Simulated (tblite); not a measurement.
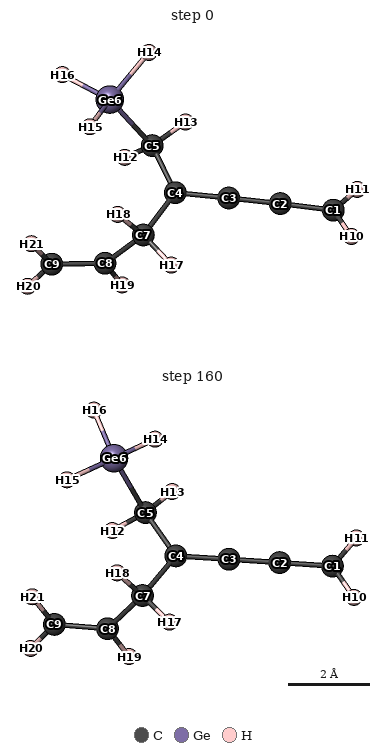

The structure of C$_{8}$H$_{12}$Ge before (top) and after (bottom) a relaxation, at one scale.

A ball-and-stick model, seen face on.

Theory: GFN2-xTB geometry optimisation, gas phase (tblite). 

What changed between the two?

The atom that moves furthest after the best rigid fit is H16 (1.01 Å). By element the largest moves are H 1.01 Å, C 0.23 Å, Ge 0.12 Å. Some distances before and after: Ge6–H14 1.579 → 1.495 Å, C5–Ge6 1.929 → 1.986 Å, C5–H12 1.133 → 1.093 Å, Ge6–H15 1.538 → 1.498 Å. Among the angles between lasting bonds that change: C5–C4–C7 124.4° → 116.5°, C5–Ge6–H14 106.0° → 111.2°, H10–C1–H11 122.1° → 117.0°. Among other motions, groups turn about C5–Ge6 by about 50°. After 160 geometry steps the energy has fallen by 0.537 eV. The run took 2.3 s on 1 thread of Intel(R) Xeon(R) Processor, with other jobs on the host.
